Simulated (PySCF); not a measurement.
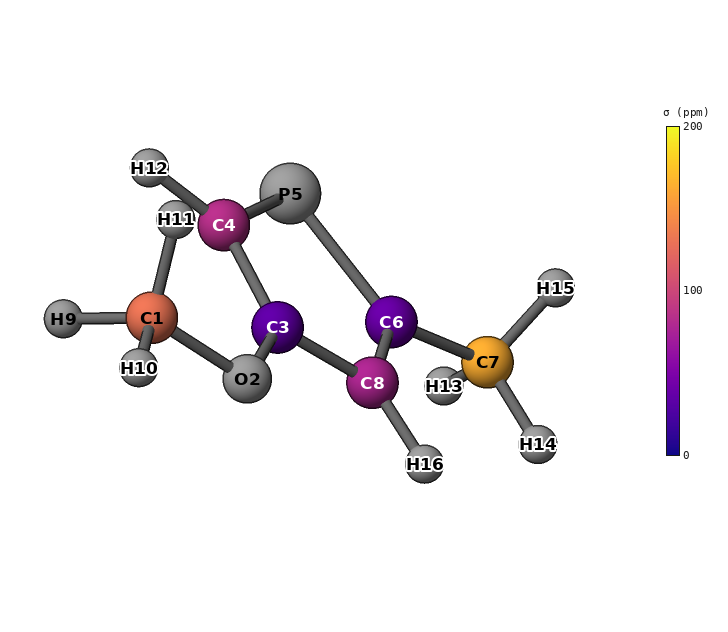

Atoms are coloured by their isotropic NMR shieldings (C only, the others grey). State: charge −1, singlet. Geometry: an end point of a reaction path computed with GFN2-xTB. Properties computed with GIAO PBE0/pcSseg-1 NMR shielding, non-relativistic, gas phase (PySCF 2.14.0).

Q: Which C atom is the most shielded (lowest chemical shift)?

A: C7 (163.3 ppm).

Q: Which C atom is the least shielded (highest chemical shift)?

A: C3 (35.3 ppm).

Q: How wide is the range of C shifts?

A: 128.0 ppm.

Give the isotropic NMR shieldings of the C atoms atom by atom.

```
atom  σ (ppm)
  C1    130.8
  C3     35.3
  C4     84.9
  C6     40.4
  C7    163.3
  C8     78.4
```

Cost: the PBE0/pcSseg-1 NMR shielding run behind this (16 atoms in its input) took 25 s (wall time) on one thread of Intel Xeon Platinum 8488C, with a peak memory of 0.83 GiB. The host was shared, so the time is rough.
